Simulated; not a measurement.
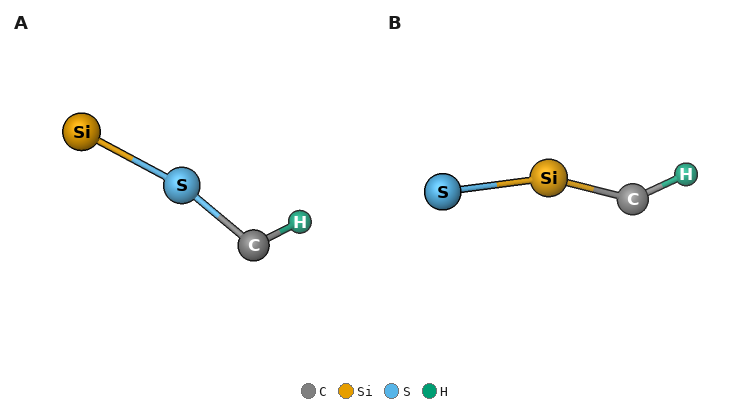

2 stationary structures of one formula. The species has charge −1 and is a spin singlet. Geometries: PBE0-D4/def2-TZVPD. Electronic energies: ωB97M-V/def2-TZVPPD, without zero-point energy. No frequency run is at hand to confirm each as a minimum.

**Which is lowest in energy, and by how much?**

B is lowest; A lies 268.9 kJ/mol above it.

Time and hardware: of two timed runs behind this (wB97M-V/def2-TZVPPD), the shorter needed 7.5 s of wall time and the longer 8.5 s, on 2 threads of Arm Neoverse V1. Shared hosts; development build.
